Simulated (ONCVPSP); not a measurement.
Pseudopotential generation, with input and output: C

- system: carbon (C, Z = 6), core [He], reference valence 2s2 (an ion of charge +2), valence charge 4.
- method: ONCV potential, PBE, scalar-relativistic, made with ONCVPSP 4.0.1

## Input file
```
# ATOM AND REFERENCE CONFIGURATION
# atsym  z   nc   nv     iexc    psfile
  C 6.00    1    1        4      upf
#
#   n    l    f
    1    0    2.00
    2    0    2.00
#
# PSEUDOPOTENTIAL AND OPTIMIZATION
# lmax
    1
#
#   l,   rc,      ep,       ncon, nbas, qcut
    0    0.80    0.00    4    7    7.40
    1    0.75    0.15    4    9   11.20
#
# LOCAL POTENTIAL
# lloc, lpopt,  rc(5),   dvloc0
    4    5    0.50    2.00
#
# VANDERBILT-KLEINMAN-BYLANDER PROJECTORs
# l, nproj, debl
    0    2    2.00
    1    2    1.60
#
# MODEL CORE CHARGE
# icmod, fcfact, rcfact
    0    0.00    0.00
#
# LOG DERIVATIVE ANALYSIS
# epsh1, epsh2, depsh
   -3.00    5.00    0.02
#
# OUTPUT GRID
# rlmax, drl
    6.00    0.01
#
# TEST CONFIGURATIONS
# ncnf
    4
# nvcnf
#   n    l    f
    2
    2    0    2.00
    2    1    2.00
#
    2
    2    0    2.00
    2    1    1.00
#
    1
    2    0    1.00
#
    2
    2    0    0.00
    2    1    4.00
#
```

Hardware: 1 CPU thread, shared host.

Run as:
```bash
oncvpsp.x < C.dat > C.out
```

## Output (extracts)
```
ONCVPSP  (Optimized Norm-Conservinng Vanderbilt PSeudopotential)
scalar-relativistic version 4.0.1

#   n    l    f        energy (Ha)
    1    0    2.00    -1.1338750E+01
    2    0    2.00    -1.4838978E+00

Reference configufation results
  iterations    24
  all-electron total energy (Ha)   -3.64779494D+01

Begin loop to  construct optimized pseudo wave functions
and semi-local pseudopoentials for all angular momenta

   Wellstate for l =  0  n =  4
     eigenvalue =   0.5161
     asymptotic potential =   1.0161
     half-point radius =  4.0348

Calculating optimized projector #   1

 for l=   0

    Fraction of norm inside rc  0.134262
    Optimizing pswf for qcut=   7.40 a_B^-1,  ecut=  27.39 Ha

optimize: ERROR ps0norm > uunorm, code will stop
```

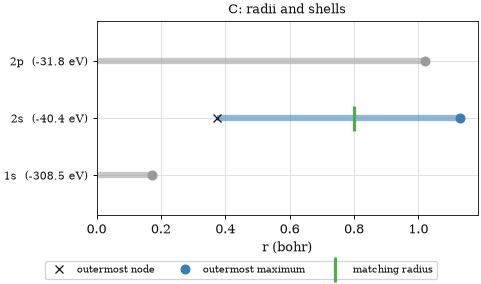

Figure 1. Outer shells of the all-electron reference atom: each bar runs from the outermost node (or the nucleus) to the outermost maximum of u(r); the tick is the radius chosen for the pseudo-wave. Shells without a tick have no pseudo-wave of their own. Levels, nodes and maxima are from ld1.x, scalar-relativistic.

- Radii against the shells: 2s: 0.80 bohr, between node and maximum.

## Outcome

```tsv
quantity	value
outcome	ended with an error
```

## Diagnosis

The generator stopped with the message “optimize: ERROR ps0norm > uunorm, code will stop”. In words: the continuity conditions at rc already need more norm inside rc than the all-electron wave has, so norm conservation cannot be met. It was at work on the s channel when it stopped.

Cost: the ONCVPSP run behind this lasted 0.19 s of wall time on one thread (processor not recorded).
